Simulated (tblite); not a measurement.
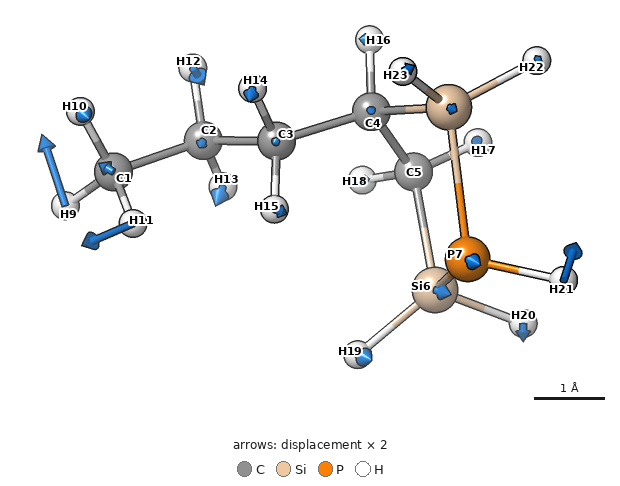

This is a relaxation of C₅H₁₅PSi₂. The starting structure is drawn; blue arrows show the displacements, 2 times their true length. The two geometries are superimposed by the best rigid fit.

Style: ball-and-stick. Shown from a free direction.

All numbers below come from GFN2-xTB geometry optimisation, gas phase in tblite. 

**Atoms of which element are displaced furthest, and by how much?**

Hydrogen: up to 0.56 Å, against 0.16 Å for phosphorus.

**What happened in the run?**

An H atom moves most after the best rigid fit: 0.56 Å. Largest moves by element: H 0.56 Å, P 0.16 Å, Si 0.16 Å, C 0.14 Å. Among the contacts that change: H–P 1.455 → 1.379 Å, C–Si 1.843 → 1.914 Å, C–C 1.479 → 1.530 Å, C–Si 1.877 → 1.921 Å. Bond angles that change, for instance: Si–P–H 112.9° → 96.3°, Si–P–H 110.2° → 96.3°, P–Si–H 105.4° → 112.6°. Groups turn about C–C by about 25°. Over 90 geometry steps the energy falls by 74.1 kJ/mol. The run took 1.6 s on 1 thread of Arm Neoverse N1 (shared host).
